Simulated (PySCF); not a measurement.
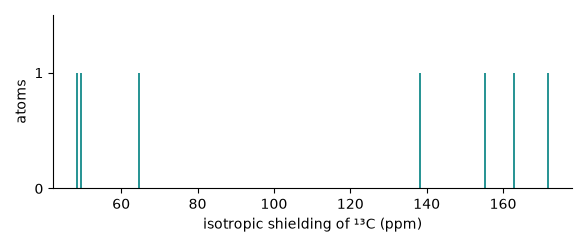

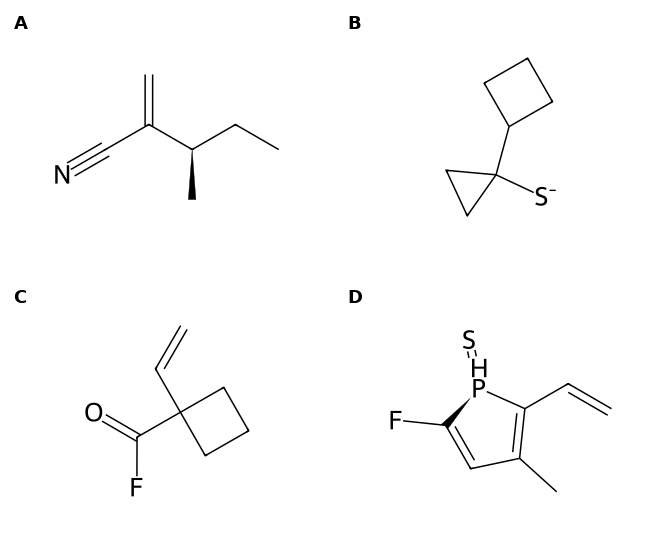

The sticks are computed shieldings of one of the molecules, for one fixed geometry (GFN2-xTB) with near-equal lines merged to their mean. Low shielding means a high chemical shift. Method: GIAO PBE0/pcSseg-1 NMR shielding, non-relativistic, gas phase (PySCF 2.14.0).

Question: Match the spectrum to a structure.

Answer: A, `C=C(C#N)[C@H](C)CC`. Its 7 C atoms give lines at 48.4, 49.4, 64.7, 138.3, 155.4, 163.0, 171.8 ppm.

Timing: 4 timed runs behind this (PBE0/pcSseg-1 NMR shielding; inputs of 18 to 19 atoms) needed 29 to 50 s of wall time each, on one thread of Intel Xeon Platinum 8488C. The hosts were shared with other jobs.
